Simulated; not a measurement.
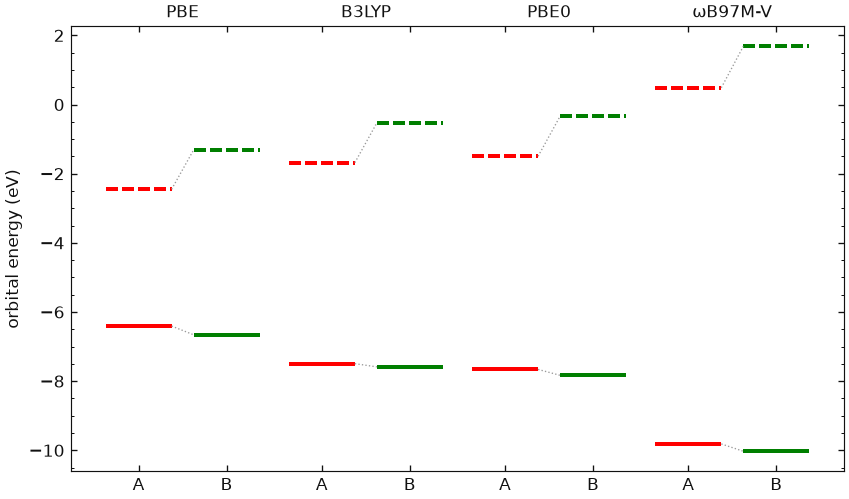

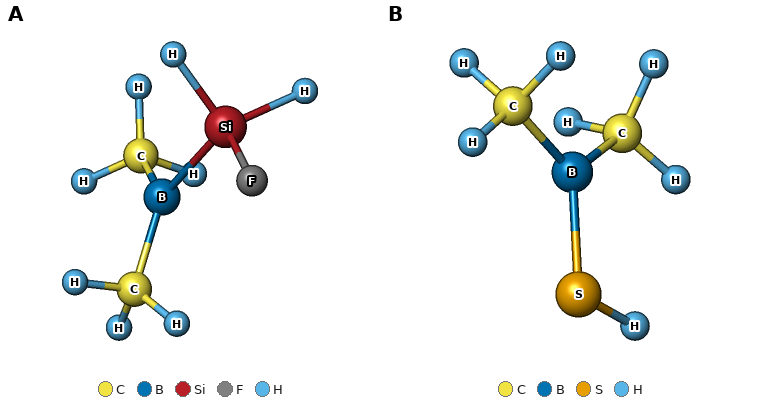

One change: A, C₂H₈BFSi (SMILES CB(C)[SiH2]F), becomes B, C₂H₇BS (SMILES CB(C)S). SiH₂F (bound through Si) on B is replaced by SH. HOMO (solid) and LUMO (dashed) computed in def2-TZVPP at PBE0-D4/def2-TZVP geometries, both minima by their frequencies, gas phase. Empty levels above zero depend strongly on the basis.

Question: What does the change do to HOMO and LUMO?

Answer: PBE: the HOMO falls by 0.25 eV, the LUMO rises by 1.14 eV, and the separation goes from 3.96 to 5.35 eV. B3LYP: the HOMO falls by 0.09 eV, the LUMO rises by 1.15 eV, and the separation goes from 5.81 to 7.06 eV. PBE0: the HOMO falls by 0.17 eV, the LUMO rises by 1.16 eV, and the separation goes from 6.17 to 7.49 eV. ωB97M-V: the HOMO falls by 0.21 eV, the LUMO rises by 1.20 eV, and the separation goes from 10.30 to 11.71 eV.

Question: Do the functionals agree on the effect?

Answer: They agree on the direction for both levels; the HOMO shift lies between −0.25 and −0.09 eV and the LUMO shift between 1.14 and 1.20 eV, while the separations themselves differ by up to 6.4 eV between functionals.

Known limits of this run: one conformer of each flexible molecule.
